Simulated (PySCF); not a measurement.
## Electronic structure of AsF (triplet) in real space

```xyz
2

As    0.0000    0.0000   -0.3530
F     0.0000    0.0000    1.3920
```

Computed with PBE0/def2-TZVPP, non-relativistic Hamiltonian with scalar-relativistic core potentials where named, at a bond length of 1.745 Å in PySCF 2.14.0.

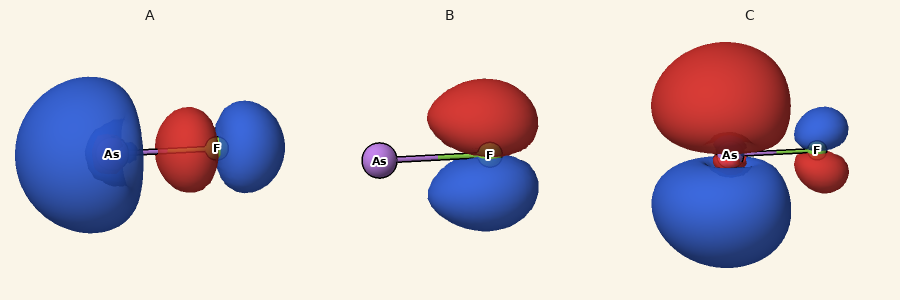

Figure 1. Three frontier β-spin orbitals, each drawn at the value that holds 80 % of its norm (blue and red are the two phases), in no order; of a degenerate pair one member is drawn.

**Name the orbitals and rank them from lowest to highest energy.**

Orbital B: π, occupied in this spin, −11.92 eV; mainly on F (95 %).
Orbital A: σ, occupied in this spin, −11.29 eV; shared between the atoms (As 60 %, F 40 %).
Orbital C: π, empty in this spin, −2.72 eV; mainly on As (95 %).

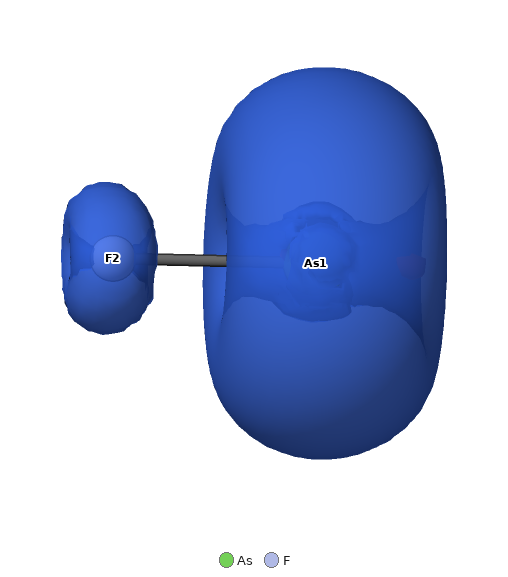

Figure 2. Isosurfaces of the spin density at +0.04 (blue) and −0.04 e/Å³ (red), seen from one side.

**Where is the unpaired spin?**

The unpaired spin (2 electrons) lies mostly on As1 (about 1.9) and F2 (about 0.1), in electrons by Hirshfeld's partition.

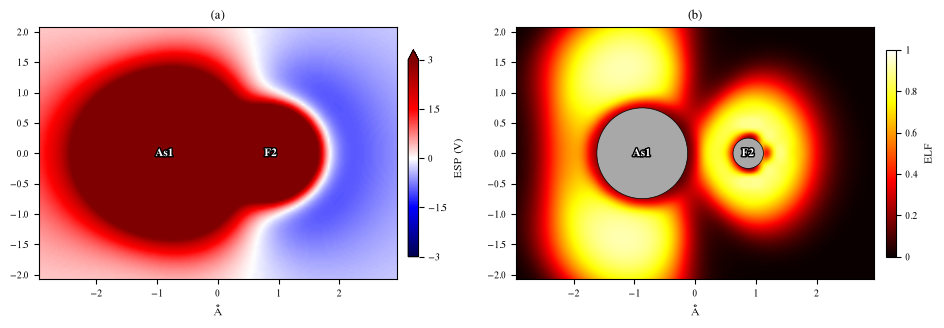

Figure 3. (a) molecular electrostatic potential; (b) ELF on a plane that holds the molecular axis. Grey discs cover the atomic cores in the ELF map.

**What does the map show?**

Atoms in the plane: As and F. As–F (1.74 Å): the ELF peaks at about 0.80 in the valence shell of F, 0.5 Å from its nucleus, and is about 0.30 at the midpoint. The ELF also peaks beside As1 and F2, away from the bonds: non-bonding electrons, paired or unpaired. Outside the dense part of the molecule the potential is most negative (−1.0 V) near F2.
